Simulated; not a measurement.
# Phonon dispersion of LiF

LiF in the cubic space group F4̄3m, a = 4.311 Å. The phonons were computed with PBEsol from force constants that density-functional perturbation theory gave on 4 × 4 × 4 wavevectors (a plane-wave cutoff of 420 eV and 8 × 8 × 8 k-points), at the computed lattice constants. Acoustic and optical branches have colours of their own. The density of states is smoothed a little.

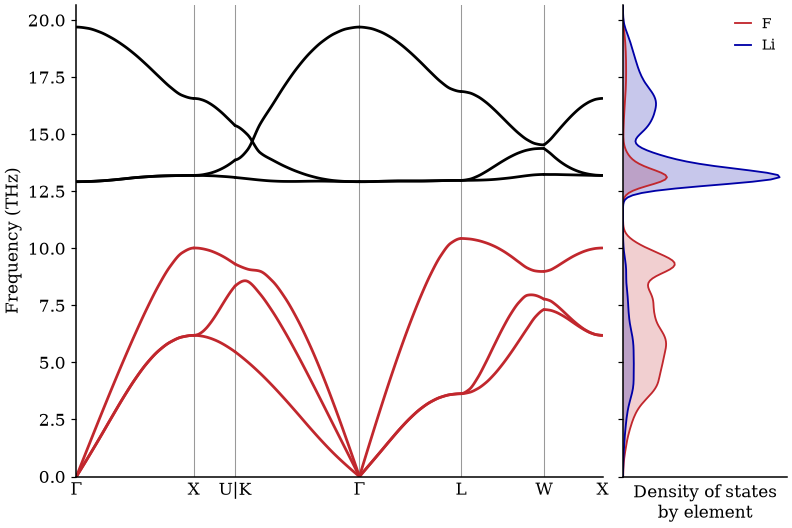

## Exercises

1. What do the slopes of the acoustic branches at Γ tell?
2. Which of the acoustic branches coincide along a line from Γ?
3. What is the highest frequency on the path, in THz and in meV?
4. What is the widest gap in the spectrum on these lines?

## Answers

1. The slopes of the acoustic branches next to Γ give speeds of sound towards X of 3.6 km/s for the two transverse waves and 5.6 km/s for the longitudinal one.
2. Along Γ–X, for example, the two lowest branches coincide: they are the transverse acoustic pair, which reaches 6.18 THz at X.
3. 19.69 THz, which is 81.4 meV.
4. It runs from 10.43 to 12.92 THz, with three branches below it.

Close to Γ the long-range electric field of the longitudinal optical vibrations matters: towards X the highest mode starts at 19.69 THz, while without that field no zone-centre mode would lie above 12.92 THz.

The structure was drawn up for calculations; no measured crystal of this kind stands behind it.

Run time: 50 s on 4 threads of Arm Neoverse N1, shared host (DFPT phonons, PBEsol, LiF, 2 atoms, k-mesh 8×8×8, cutoff 420 eV, q-mesh 4×4×4).
